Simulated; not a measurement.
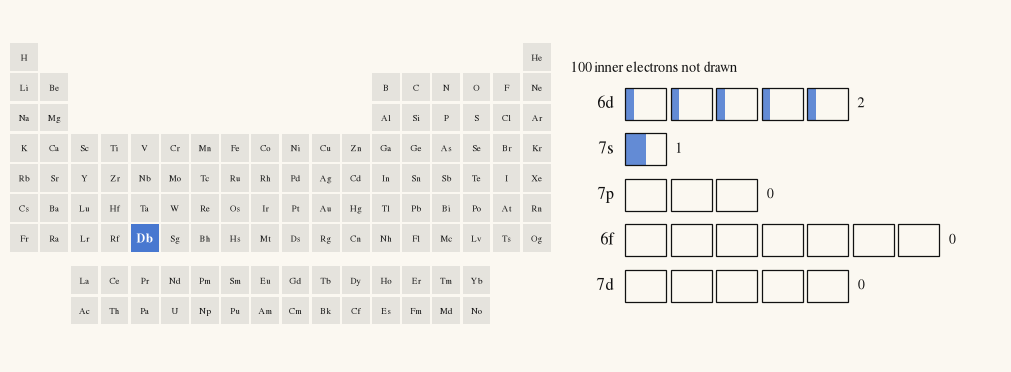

Figure 1. Left, the place of dubnium in the periodic table; right, the outer shells as the input fills them: a box for each of the 2l + 1 orbitals, shaded by the share of the shell that is filled, with the electron count at the right.

**Run report: Db²⁺, atomic calculation**

- system: Db²⁺ (Z = 105, 103 electrons) in the configuration [Rn] 5f14 6d2 7s1 (high spin). It sits in a hard spherical wall of radius 2.5 bohr.
- method: scalar-relativistic Kohn-Sham, r2SCAN, spin-polarised, spherical densities, finite nucleus (the in-house radial solver)

## Results in brief

```
                       quantity                      value
                        outcome                  converged
                   total energy        −39448.1787 hartree
                 kinetic energy         49681.8590 hartree
        electron–nucleus energy       −102893.3996 hartree
                 Hartree energy         14367.7437 hartree
    exchange–correlation energy        −604.381761 hartree
radius at density 0.001 e/bohr³                  2.44 bohr
           pressure on the wall                   3530 GPa
                 SCF iterations                         12
                       hardware  1 CPU thread, shared host
```

## The input
```
Z 105
configuration [Rn] 5f14 6d2 7s1 7p0 6f0 7d0
relativity scalar-relativistic
functional r2scan,r2scan
spin polarised
nucleus finite rms 5.9599 fm
wall 2.5 bohr
c 137.035999084
```

Energies in input and log are in hartree, lengths in bohr (the nuclear radius in fm).

## Output
```
1s      1   1.0000       -5945.60723358
2s      1   1.0000       -1174.77512315
2p      1   3.0000        -920.54794298
3s      1   1.0000        -309.29563893
3p      1   3.0000        -240.55256424
3d      1   5.0000        -192.77217165
4s      1   1.0000         -85.02366866
4p      1   3.0000         -62.66035657
4d      1   5.0000         -44.36409210
4f      1   7.0000         -26.49882170
5s      1   1.0000         -20.30900458
5p      1   3.0000         -13.08668285
5d      1   5.0000          -6.66264588
5f      1   7.0000          -0.80303039
6s      1   1.0000          -3.13311833
6p      1   3.0000          -1.38044198
6d      1   2.0000           0.32704918
7s      1   1.0000           1.24372038
7p      1   0.0000           2.74965393
6f      1   0.0000           2.33867214
7d      1   0.0000           4.72504367
1s      2   1.0000       -5945.60454054
2s      2   1.0000       -1174.76776833
2p      2   3.0000        -920.54137955
3s      2   1.0000        -309.29351649
3p      2   3.0000        -240.55024551
3d      2   5.0000        -192.76729416
4s      2   1.0000         -85.01633326
4p      2   3.0000         -62.65382725
4d      2   5.0000         -44.35613132
4f      2   7.0000         -26.49109042
5s      2   1.0000         -20.29187281
5p      2   3.0000         -13.07204962
5d      2   5.0000          -6.64726810
5f      2   7.0000          -0.77151924
6s      2   1.0000          -3.08713043
6p      2   3.0000          -1.29744954
6d      2   0.0000           0.44986254
7s      2   0.0000           1.40697854
7p      2   0.0000           2.89041745
6f      2   0.0000           2.47623568
7d      2   0.0000           4.82368198
Etot -39448.17873023556
Ekin 49681.859003601705
Encl -102893.39964015372
Eh 14367.743667439814
Exc -604.3817611233609
err 9.736370655031818e-07
it 12
```

## Orbitals

```tsv
orbital	occupation	energy (eV)	⟨r⟩ (bohr)	outer maximum (bohr)
1s up	1	−161788.2	0.01105	0.00621
1s down	1	−161788.1	0.01105	0.00621
2s up	1	−31967.3	0.04634	0.0388
2s down	1	−31967.1	0.04634	0.0388
2p up	3	−25049.4	0.04520	0.0348
2p down	3	−25049.2	0.04520	0.0348
3s up	1	−8416.4	0.1202	0.111
3s down	1	−8416.3	0.1202	0.111
3p up	3	−6545.8	0.1278	0.117
3p down	3	−6545.7	0.1278	0.117
3d up	5	−5245.6	0.1173	0.0969
3d down	5	−5245.5	0.1173	0.0969
4s up	1	−2313.6	0.2571	0.246
4s down	1	−2313.4	0.2571	0.246
4p up	3	−1705.1	0.2832	0.270
4p down	3	−1704.9	0.2832	0.270
4d up	5	−1207.2	0.2926	0.273
4d down	5	−1207.0	0.2926	0.273
4f up	7	−721.070	0.2807	0.232
4f down	7	−720.859	0.2807	0.232
5s up	1	−552.636	0.5176	0.498
5s down	1	−552.170	0.5177	0.498
5p up	3	−356.107	0.5912	0.561
5p down	3	−355.709	0.5912	0.561
5d up	5	−181.300	0.6777	0.622
5d down	5	−180.881	0.6774	0.622
6s up	1	−85.256	1.118	1.03
6s down	1	−84.005	1.110	1.03
6p up	3	−37.564	1.322	1.26
6p down	3	−35.305	1.308	1.25
5f up	7	−21.852	0.8961	0.725
5f down	7	−20.994	0.8881	0.724
6d up	2	8.899	1.493	1.53
6d down	0	12.241	1.480	1.51
7s up	1	33.843	1.571	1.83
7s down	0	38.286	1.572	1.82
6f up	0	63.639	1.534	1.77
6f down	0	67.382	1.534	1.76
7p up	0	74.822	1.536	1.93
7p down	0	78.652	1.547	1.93
7d up	0	128.575	1.488	2.01
7d down	0	131.259	1.503	2.01
```

## Slater integrals of the outer shells (hartree)

| integral | value |
| --- | --- |
| F0(7s,7s) | 0.5684 |
| F0(7s,6d) | 0.5796 |
| G2(7s,6d) | 0.1765 |
| F0(7s,5f) | 0.6829 |
| G3(7s,5f) | 0.0808 |
| F0(7s,6p) | 0.6079 |
| G1(7s,6p) | 0.1062 |
| F0(6d,6d) | 0.6018 |
| F2(6d,6d) | 0.3530 |
| F4(6d,6d) | 0.2526 |
| F0(6d,5f) | 0.6959 |
| F2(6d,5f) | 0.2655 |
| F4(6d,5f) | 0.1486 |
| G1(6d,5f) | 0.1231 |

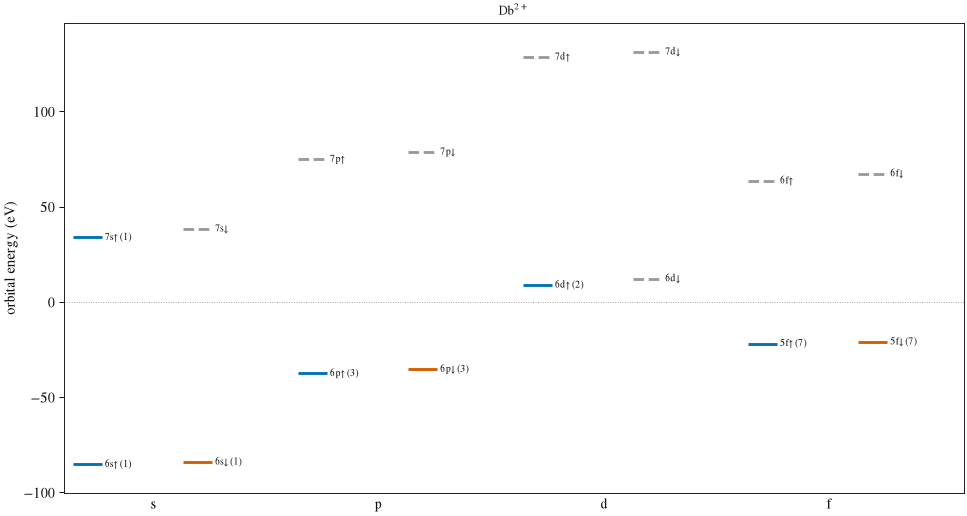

Figure 2. The outer levels are drawn by angular momentum (occupations in brackets, up spins at the left of each column and down spins at the right, empty levels dashed). The highest occupied level is 7s up at 33.8 eV. The highest 6 occupied levels, from the top down, are 7s up (33.8 eV), 6d up (8.90 eV), 5f down (−21.0 eV), 5f up (−21.9 eV), 6p down (−35.3 eV), 6p up (−37.6 eV). The largest exchange splitting (down less up) among the shells drawn in both spins is that of 7s, 4.44 eV. The wall pushes the highest level above zero, where only the wall holds the electron in. The order isn't aufbau: the empty 6d down level lies under the highest occupied one.

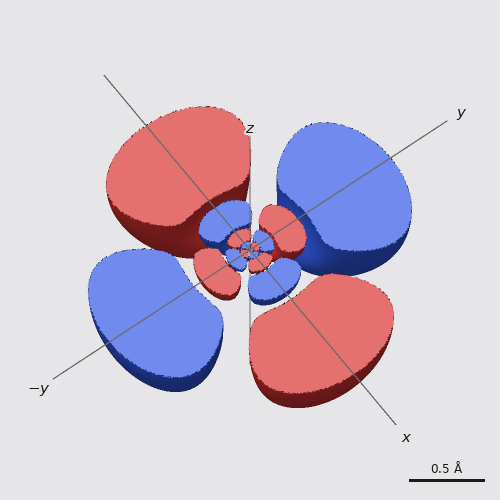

Figure 3. The 6d(x²−y²) orbital of up spin. The surface of constant |ψ| that holds about 90 % of the electron is drawn, red where ψ is positive and blue where it is negative, with the half in front of the xy plane cut away and the cut face painted. The radial function comes from the spherical calculation and is multiplied by a real spherical harmonic; the overall sign is chosen so that the largest lobe of P(r) is positive; at the scalar-relativistic level it is the large component. It has two nodal planes at 45° to x and y and 3 radial nodes, at r = 0.129, 0.334 and 0.813 bohr. The outermost maximum of P² lies at 1.53 bohr, ⟨r⟩ = 1.49 bohr, 90 % of the charge lies within 1.99 bohr, and the eigenvalue is 8.90 eV, with 2 electrons in the shell for this spin.

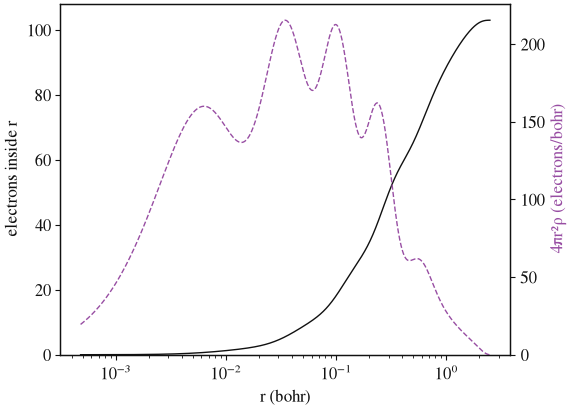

Figure 4. The number of electrons inside radius r (solid) and the radial density 4πr²ρ (dashed). The count levels off at 103 electrons. Half of them lie within 0.314 bohr, 90 % within 1.18 bohr and 99 % within 1.94 bohr. The radial density has minima at 0.0138, 0.0611, 0.170 and 0.466 bohr, where the count stands at 1.8, 10.6, 30.2 and 63.1; these part the shells that the density resolves.

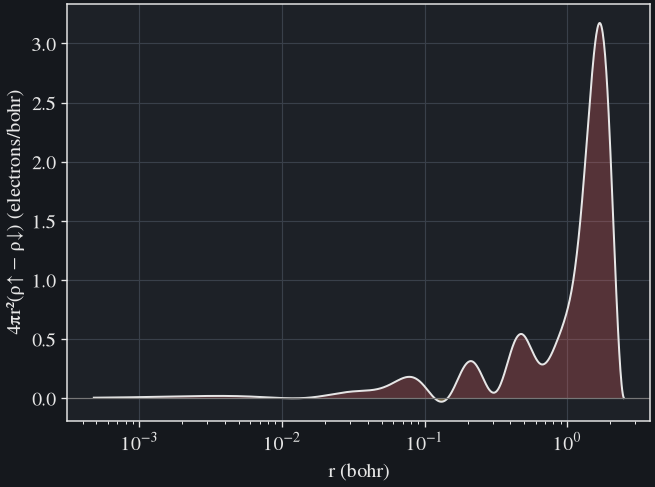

Figure 5. The radial spin density. The curve integrates to 3 unpaired electrons, held by 6d (+2) and 7s (+1). Its largest value, 3.17 electrons/bohr, lies near r = 1.7 bohr. Regions of the opposite sign are negligible.

Run time: the run behind this needed 0.3 s on one thread (processor not recorded).
